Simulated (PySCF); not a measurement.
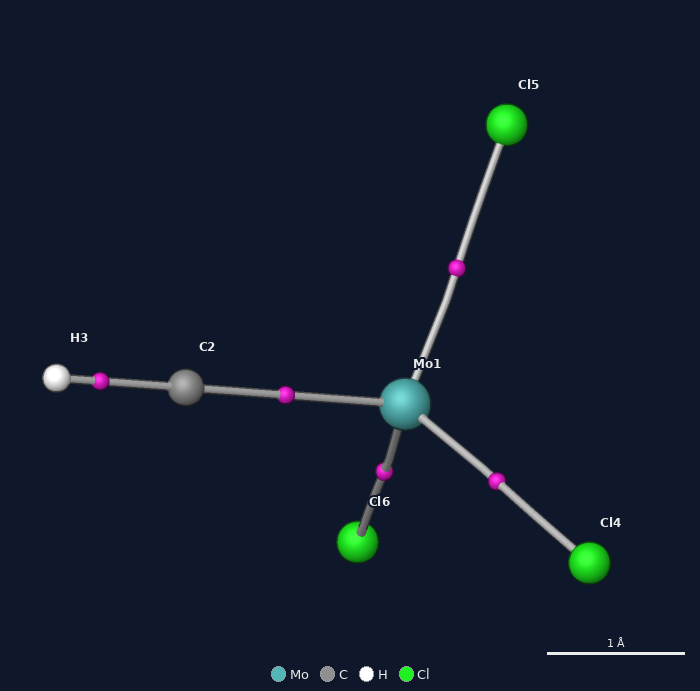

Mo(CH)Cl3 (CHCl₃Mo). Molecular graph of the electron density (QTAIM): bond paths, bond critical points (magenta), ring points (cyan, if any); weak paths are dashed.

Computed with PySCF, CAM-B3LYP/def2-TZVP, geometry: GFN2-xTB. Core potentials replace the inner electrons of Mo; spin–orbit coupling isn't included. This is a single-reference result, which may miss multireference character in this system. No frequency check shows the geometry to be a minimum. GFN2-xTB bond lengths at metals and heavier atoms can be off by up to 0.1 Å and shapes distorted, which carries into these values.

Input script:

```python
import numpy as np
from pyscf import gto, scf, dft
from pyscf.scf import atom_ks, atom_hf
from scipy.linalg import block_diag

def solve(mol, dm0=None, hcore=None):
    mf = (dft.UKS if mol.spin else dft.RKS)(mol, xc='camb3lyp')
    mf.grids.level = 3
    mf = mf.density_fit(auxbasis='def2-universal-jkfit')
    mf.conv_tol, mf.max_cycle = 1e-8, 80
    if hcore is not None:
        mf.get_hcore = lambda *args: hcore
    mf.kernel(dm0)
    if not mf.converged:
        mf = mf.newton().run(mf.mo_coeff, mf.mo_occ, max_cycle=30)
    assert mf.converged, 'SCF not converged'
    return mf

mol = gto.M(atom='''
Mo     0.00013     0.00048    -0.19927
C      0.00470    -0.00042    -2.02147
H      0.00484     0.00059    -3.09394
Cl     0.55688     2.01532     0.46321
Cl     1.46605    -1.49112     0.46367
Cl    -2.02520    -0.52526     0.46090
''', basis='def2-tzvp', ecp={'Mo': 'def2-tzvp'}, charge=0, spin=0, verbose=4)
mf = solve(mol)
mf.analyze()
# spherically averaged free atoms, for the promolecule
atom_ks.AtomSphAverageRKS.init_guess_by_vsap = lambda self, mol=None: self.init_guess_by_minao(mol)  # core potentials
atm = atom_ks.get_atm_nrks(mol, xc='camb3lyp')
pro = block_diag(*[(atm[a[0]][2] * atm[a[0]][3]) @ atm[a[0]][2].T for a in mol._atom])
np.savez('result.npz', e=mf.e_tot, c=mf.mo_coeff, occ=mf.mo_occ, eps=mf.mo_energy, pro=pro, dip=mf.dip_moment(verbose=0), s2=mf.spin_square()[0])
```

Launched as:

```sh
OMP_NUM_THREADS=1 python input.py
```

The run took 40 s on 1 thread of Arm Neoverse V1 (shared host), peak memory 0.77 GiB.

Partitions, critical points and surface values were worked out afterwards from this run's density.

**How many critical points of each kind are there, and does the count close?**

6 nuclei, 5 bond, 0 ring and 0 cage critical points: 6 − 5 + 0 − 0 = 1, as the Poincaré–Hopf relation requires.

**Tabulate density, Laplacian, ellipticity and energy density at the bond critical points (atomic units).**

```tsv
bond	length (Å)	ρ (a.u.)	∇²ρ (a.u.)	ε	H (a.u.)
C2–H3	1.072	0.291	−1.10	0.00	−0.308
Mo1–C2	1.822	0.198	+0.36	0.00	−0.135
Mo1–Cl4 (3 alike)	2.193	0.124	+0.25	0.01	−0.053
```

**What kind of interaction is Mo1–C2?**

Polar or intermediate (positive Laplacian, negative energy density H): ρ = 0.198, ∇²ρ = +0.36, H = −0.135 a.u.
